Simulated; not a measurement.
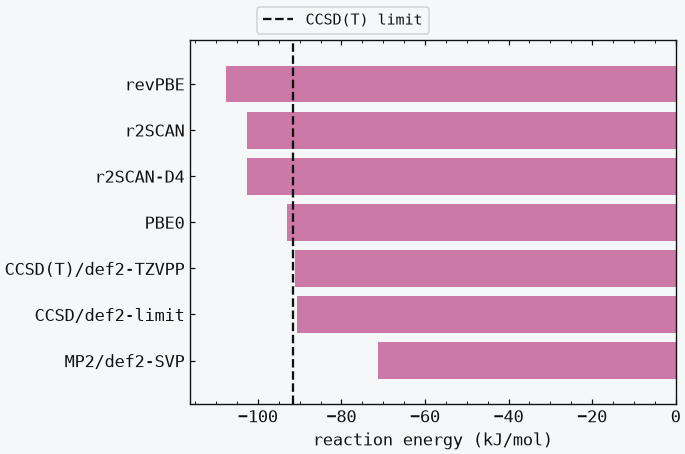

Electronic reaction energy of AlH₃S₂ ([SH][AlH][SH]) + H ([H]) [doublet] → AlH₂S₂ ([SH][Al][SH]) [doublet] + H₂ ([H][H]) (SMILES in brackets) at several levels (functionals in def2-TZVPP unless a basis is named), isolated molecules at PBE0-D4 triple-zeta geometries, minima by their frequencies, no zero-point or thermal terms. The line is frozen-core CCSD(T) at the basis limit (scheme: direct). No dispersion term is added to revPBE, r2SCAN and PBE0. The distance of CCSD(T)/def2-TZVPP and MP2/def2-SVP to the limit includes basis error.

**Which level comes closest to the line (CCSD(T) limit), and which misses most?**

Closest CCSD(T)/def2-TZVPP (−91.2 kJ/mol), against −91.6 kJ/mol; farthest MP2/def2-SVP (−71.2 kJ/mol).

**What range do the values span, the line included?**

From −107.6 kJ/mol (revPBE) to −71.2 kJ/mol (MP2/def2-SVP).
